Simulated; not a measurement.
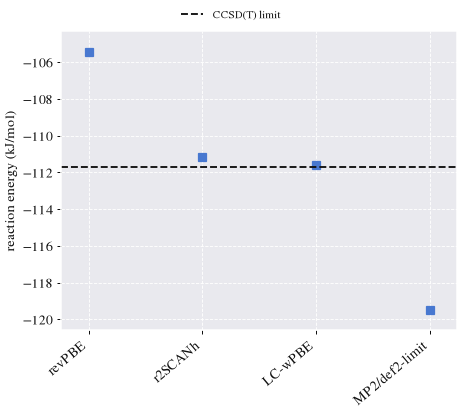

Electronic reaction energy of B₂SiH₆O (B[SiH2]BO) + HCl (Cl) → BH₂Cl (BCl) + BSiH₅O (OB[SiH3]) (SMILES in brackets) at several levels (functionals in def2-TZVPP unless a basis is named), isolated molecules at PBE0-D4 triple-zeta geometries, minima by their frequencies, no zero-point or thermal terms. The line is frozen-core CCSD(T) at the basis limit (MP2 extrapolated from triple and quadruple zeta, plus CCSD(T) less MP2 in a smaller set).

What range do the values span, the line included?

Answer. From −119.5 kJ/mol (MP2/def2-limit) to −105.4 kJ/mol (revPBE).

What do zero-point energy and temperature add?

Answer. Zero-point change 4.3 kJ/mol; at 298.15 K and 1 bar the CCSD(T) limit plus thermal terms gives an enthalpy of reaction of −110.2 and a free energy of −112.2 kJ/mol (harmonic PBE0-D4 modes, ideal gas).

Caveats: one conformer of each flexible molecule.
